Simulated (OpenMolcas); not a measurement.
# GeH2 (SMILES [GeH2]) at CCSD/Ahlrichs_VTZ

What is the energy difference between two shapes of GeH2 at CCSD/Ahlrichs_VTZ? 

Program for the calculation: OpenMolcas 26.06.

10 further runs of the same task are left out: 4 that didn't finish, 6 set aside as unsound or not needed.

## Step 1: Starting point

GeH2 has 3 atoms, charge 0, and is taken as a singlet. SMILES: `[GeH2]`. Geometry: relaxed at PBE0-D4/def2-TZVP.

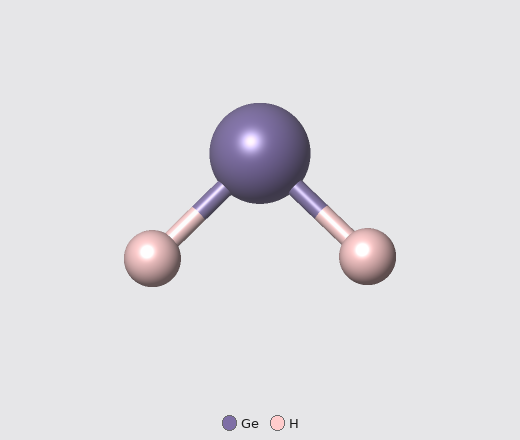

Viewed from a chosen angle; germanium purple, hydrogen pink.

## Step 2: A single-point energy at CCSD/Ahlrichs_VTZ

Contents of run.inp:

```
>>> EXPORT MOLCAS_PRINT=2

&GATEWAY
 Coord
 3
 angstrom
 Ge      -0.570100       0.405100      -0.263700
 H        0.783000       0.743600       0.509000
 H       -0.212900      -1.148700      -0.245300
 Basis
 Ahlrichs_VTZ
 Group
 NoSym

&SEWARD

&SCF
 PrOrbitals
 1 2

&RASSCF
 FileOrb
 $Project.ScfOrb
 Spin
 1
 Nactel
 0 0 0
 Inactive
 17
 Ras2
 0
 OutOrbitals
 Canonical
 OrbListing
 Few

&MOTRA
 JobIph
 Frozen
 9

&CCSDT
 CCSD
 Iterations
 50
 Extrapolation
 5 4
```

Launch:

```sh
$ export MOLCAS_MEM=1860
$ pymolcas run.inp > run.log
```

Output:

```text
--- Start Module: gateway ---
[...]
--- Stop Module: gateway /rc=_RC_ALL_IS_WELL_ ---
[...]
      Basis functions           42
[...]
       Convergence after   9 Iterations
[...]
::    Total SCF energy                              -2076.3986476460
[...]
      Total spin, S                                     0.0000000000
[...]
      Number of active orbitals                  0
[...]
      Spin quantum number                      0.0
[...]
      Active orbitals                            0
[...]
      Number of CSFs                             1
[...]
      Number of root(s) required                 1
[...]
      Convergence after  4 iterations
[...]
      Natural orbitals and occupation numbers for root  1
      ************************************************************************************************************************
      *                                                    Final results                                                     *
      ************************************************************************************************************************
[...]
::    RASSCF root number  1 Total energy:  -2076.39864765
[...]
      Total electronic charge=   34.000000
      Total            charge=   -0.000000
[...]
      Dipole Moment (debye):
      Origin of the operator (angstrom)=   -0.5474    0.3890   -0.2532
                   X= -4.8781E-02               Y=  3.4389E-02               Z= -2.2594E-02           Total=  6.3818E-02
      Quadrupole Moment (debye*angstrom):
[...]
--- Start Module: motra ---
[...]
      *** WARNING: Default frozen orbitals is overwritten by user input.
      *** Default values:  14
[...]
--- Stop Module: motra /rc=_RC_ALL_IS_WELL_ ---
--- Start Module: ccsdt ---
[...]
      Convergence after                    14  Iterations
      Total energy (diff) :   -2076.59969064       0.00000002
[...]
--- Stop Module: ccsdt /rc=_RC_ALL_IS_WELL_ ---
[...]
```

It took 2.5 s on 1 thread of Arm Neoverse V2, shared host; peak memory 0.37 GiB.

## Step 3: The distorted shape at the same level

Contents of run.inp:

```
>>> EXPORT MOLCAS_PRINT=2

&GATEWAY
  Coord
  3
  angstrom
  Ge      -0.644086       0.522118      -0.219845
  H        0.798960       0.731117       0.479457
  H       -0.222110      -1.073604      -0.172528
  Basis = Ahlrichs_VTZ
  Group = NoSym

&SEWARD

&SCF
  PrOrbitals = 1 2

&RASSCF
  FileOrb = $Project.ScfOrb
  Spin = 1
  Nactel = 0 0 0
  Inactive = 17
  Ras2 = 0
  OutOrbitals = Canonical
  OrbListing = Few

&MOTRA
  JobIph
  Frozen = 9

&CCSDT
  CCSD
  Iterations = 50
  Extrapolation = 5 4
```

Launch:

```sh
$ export MOLCAS_MEM=1860
$ pymolcas run.inp > run.log
```

Output:

```text
--- Start Module: gateway ---
[...]
--- Stop Module: gateway /rc=_RC_ALL_IS_WELL_ ---
[...]
      Basis functions           42
[...]
       Convergence after   9 Iterations
[...]
::    Total SCF energy                              -2076.3945577268
[...]
      Total spin, S                                     0.0000000000
[...]
      Number of active orbitals                  0
[...]
      Spin quantum number                      0.0
[...]
      Active orbitals                            0
[...]
      Number of CSFs                             1
[...]
      Number of root(s) required                 1
[...]
      Convergence after  4 iterations
[...]
      Natural orbitals and occupation numbers for root  1
      ************************************************************************************************************************
      *                                                    Final results                                                     *
      ************************************************************************************************************************
[...]
::    RASSCF root number  1 Total energy:  -2076.39455773
[...]
      Total electronic charge=   34.000000
      Total            charge=   -0.000000
[...]
      Dipole Moment (debye):
      Origin of the operator (angstrom)=   -0.6193    0.5037   -0.2099
                   X= -3.0324E-01               Y=  3.2628E-01               Z= -1.1183E-01           Total=  4.5926E-01
      Quadrupole Moment (debye*angstrom):
[...]
--- Start Module: motra ---
[...]
      *** WARNING: Default frozen orbitals is overwritten by user input.
      *** Default values:  14
[...]
--- Stop Module: motra /rc=_RC_ALL_IS_WELL_ ---
--- Start Module: ccsdt ---
[...]
      Convergence after                    10  Iterations
      Total energy (diff) :   -2076.59745149      -0.00000005
[...]
--- Stop Module: ccsdt /rc=_RC_ALL_IS_WELL_ ---
[...]
```

Wall time 2.4 s (1 thread of Arm Neoverse V2, shared host); peak memory 0.37 GiB.

## Step 4: What came out

Level: CCSD/Ahlrichs_VTZ, 9 core orbitals frozen.

| quantity | value |
| --- | --- |
| first shape: total energy | -2076.59969 Eh |
| first shape: dipole moment (mean-field density) | 0.06 D |
| first shape: HOMO energy (Hartree–Fock orbitals) | -9.15 eV |
| first shape: LUMO energy (Hartree–Fock orbitals) | 0.10 eV |
| first shape: HOMO–LUMO gap (Hartree–Fock orbitals) | 9.25 eV |
| first shape: correlation energy (9 core orbitals frozen) | -201.0 mEh |
| distorted shape: total energy | -2076.59745 Eh |
| distorted shape: dipole moment (mean-field density) | 0.46 D |
| distorted shape: HOMO energy (Hartree–Fock orbitals) | -9.43 eV |
| distorted shape: LUMO energy (Hartree–Fock orbitals) | 0.05 eV |
| distorted shape: HOMO–LUMO gap (Hartree–Fock orbitals) | 9.49 eV |
| distorted shape: correlation energy (9 core orbitals frozen) | -202.9 mEh |
| energy change with the atoms displaced | 0.061 eV |

In words: With the atoms displaced the energy rises by 0.06 eV (5.9 kJ/mol). The first shape isn't relaxed at this level, so the change isn't measured from a minimum. Mulliken charges (first shape) of the mean-field density run from -0.21 on H2 to +0.43 on Ge1.
